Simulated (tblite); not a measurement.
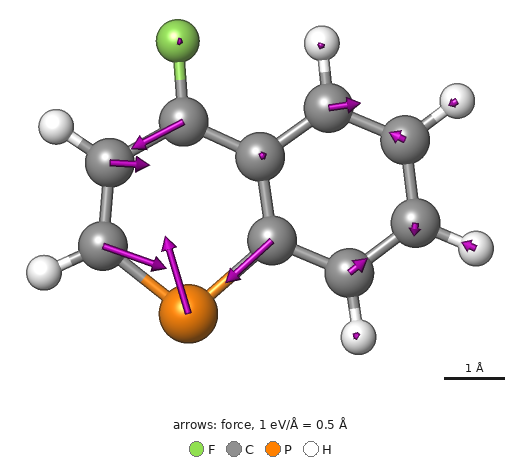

Starting geometry of C₉H₆FP with the computed forces as purple arrows. A ball-and-stick model, seen face on.

Theory: tblite, GFN2-xTB geometry optimisation, gas phase. 

**Is this structure relaxed? If not, where do the atoms go?**

It isn't relaxed: the largest force vector, on the P atom, is 2.74 eV/Å. The final displacements follow the starting forces only in part (cosine between the two patterns 0.57). Over 22 geometry steps the energy falls by 32.1 kJ/mol. The largest move after the best rigid fit is that of an H atom, 0.11 Å. By element the largest moves are H 0.11 Å, C 0.10 Å, P 0.07 Å, F 0.01 Å. Among the contacts that change: C–P 1.826 → 1.715 Å, C–P 1.860 → 1.775 Å, C–C 1.413 → 1.367 Å, C–C 1.388 → 1.367 Å. Among the angles between lasting bonds that change: C–C–H 120.9° → 118.1°, C–C–C 120.9° → 118.5°, C–C–C 122.8° → 120.3°.

The GFN2-xTB geometry optimisation behind this (17 atoms in its input) took 0.15 s of wall time on one thread of Arm Neoverse V2, with a peak memory of 0.18 GiB. The host was shared with other jobs, which can slow a run.
